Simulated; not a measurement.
# Two runs on NaHF

System: NaHF, multiplicity 2.
Method of run 1: UKS PBE0-D4/def2-SVPD.

Text and figures count atoms from 1; the logs count them from 0 in places.

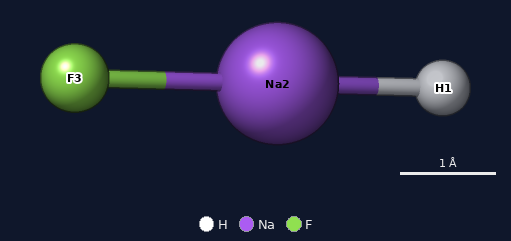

The structure (ball-and-stick view, seen at a tilt; atoms are numbered from 1 in the order of the input). Sticks mark near contacts. Bond lengths as drawn: F–Na 2.25 Å and H–Na 1.84 Å.

### Input file, run 1
```yaml
crystal:
  periodic: [false, false, false]
  atoms:
    - { symbol: H, position_ang: [-1.84, 0.0, 0.0] }
    - { symbol: Na, position_ang: [0.0, 0.0, 0.0] }
    - { symbol: F, position_ang: [2.255, 0.0, 0.0] }
magnetization:
  spin_polarized: true
  initial_magnetization: 1
basis:
  gaussian: { orbitals: def2-SVPD }
hamiltonian:
  xc: pbe0
  dispersion: d4
output:
  forces: true
```

Command:
```bash
dft run input.yaml --threads 1 --pin off --max-ram 2560MiB --backend cpu --events-out ev --progress --plain --runs-dir out
```

Hardware: 1 thread of Intel Xeon (Sapphire Rapids), 64 GiB of memory available, shared host.

### Output (run 1)
```
Engine: dft, x86_64-unknown-linux-gnu
Functional definition: PBE0
  parameter a = 0.25
  parameter kappa = 0.804
  parameter beta = 0.06672455060314922
  exchange = (1 - a)*pbe_x(kappa = kappa, mu = beta*pi^2/3) + a*exact_x
  correlation = pbe_c(beta = beta)
459 factors; integrals over basis functions are off by at most 7.9e-4 eV
mean field evaluation 1: about -7134.1145 eV, gradient 3.3e1 eV
mean field evaluation 2: about -6902.0202 eV, gradient 1.6e2 eV
mean field evaluation 4: about -7138.2627 eV, gradient 3.2e0 eV
mean field evaluation 8: about -7138.3303 eV, gradient 5.2e-1 eV
mean field evaluation 16: about -7138.3342 eV, gradient 3.5e-3 eV
mean field evaluation 32: about -7135.9139 eV, gradient 2.5e-1 eV
mean field -7138.33424377 eV, -262.3289449217 hartree, gradient 1.1e-6 eV, S^2 0.757337; 6 other end points of the search recorded, 0 dependent functions left out
the calculation of the forces begins
reference -7138.33429245 eV, -262.3289467107 hartree; 11, 10 occupied and 38, 39 virtual orbitals, 459 factors
Total energy: -7138.34638868 eV, -262.3293912391 hartree
Atom 0 at    -1.840000     0.000000     0.000000 Å, force    -1.113628     0.000000     0.000000 eV/Å
Atom 1 at     0.000000     0.000000     0.000000 Å, force     2.611368    -0.000000    -0.000000 eV/Å
Atom 2 at     2.255000     0.000000     0.000000 Å, force    -1.497740     0.000000     0.000000 eV/Å
Dipole moment:    -1.711454    -0.000000     0.000000 e Å
```

The input of run 2 differs as follows (lines with − go, lines with + come):
```diff
-    - { symbol: H, position_ang: [-1.84, 0.0, 0.0] }
+    - { symbol: H, position_ang: [-2.226, 0.0, 0.0] }
-    - { symbol: F, position_ang: [2.255, 0.0, 0.0] }
+    - { symbol: F, position_ang: [1.808, 0.0, 0.0] }
```

How does run 2 compare with run 1?

With the same method and basis, run 2 lies 10.4 kcal/mol lower. The largest force goes from 2.611 to 2.005 eV/Å.

### Output (run 2)
```
Engine: dft, x86_64-unknown-linux-gnu
Functional definition: PBE0
  parameter a = 0.25
  parameter kappa = 0.804
  parameter beta = 0.06672455060314922
  exchange = (1 - a)*pbe_x(kappa = kappa, mu = beta*pi^2/3) + a*exact_x
  correlation = pbe_c(beta = beta)
459 factors; integrals over basis functions are off by at most 6.3e-4 eV
mean field evaluation 1: about -7134.5443 eV, gradient 3.4e1 eV
mean field evaluation 2: about -7014.6088 eV, gradient 1.6e2 eV
mean field evaluation 4: about -7138.7399 eV, gradient 2.0e0 eV
mean field evaluation 8: about -7138.7835 eV, gradient 5.4e-2 eV
mean field evaluation 16: about -7138.7835 eV, gradient 4.6e-5 eV
mean field -7138.78352682 eV, -262.3454557692 hartree, gradient 4.6e-5 eV, S^2 0.750253; 0 other end points of the search recorded, 0 dependent functions left out
the calculation of the forces begins
reference -7138.78356958 eV, -262.3454573408 hartree; 11, 10 occupied and 38, 39 virtual orbitals, 459 factors
Total energy: -7138.79733768 eV, -262.3459633092 hartree
Atom 0 at    -2.226000     0.000000     0.000000 Å, force    -0.336508     0.000000    -0.000000 eV/Å
Atom 1 at     0.000000     0.000000     0.000000 Å, force    -1.668674    -0.000000     0.000000 eV/Å
Atom 2 at     1.808000     0.000000     0.000000 Å, force     2.005182     0.000000    -0.000000 eV/Å
Dipole moment:    -1.659756    -0.000000    -0.000000 e Å
```

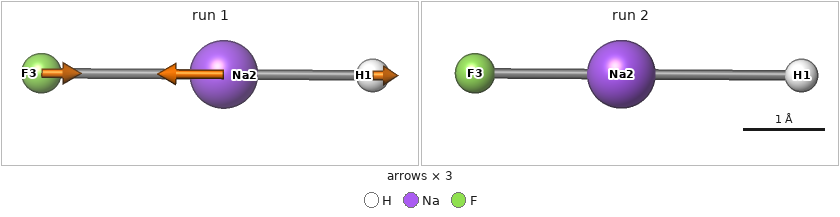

The two input geometries at one scale (ball-and-stick view, seen at a tilt). The orange arrows on the first give the shifts of the atoms after the best rigid fit, magnified 3 times. The largest move after the best rigid fit is that of Na2, 0.28 Å. Largest moves by element: Na 0.28 Å, F 0.17 Å, H 0.11 Å. Among the contacts that change: Na2–F3 2.255 → 1.808 Å, H1–Na2 1.840 → 2.226 Å.

### The two runs side by side

| quantity | run 1 | run 2 |
| --- | --- | --- |
| outcome | converged | converged |
| total energy (hartree) | −262.329391 | −262.345963 |
| ⟨S²⟩ | 0.757 | 0.750 |
| largest force (eV/Å) | 2.611 | 2.005 |
| basis functions | 49 | 49 |
| wall time (shared host) | 4.3 s | 1.3 s |
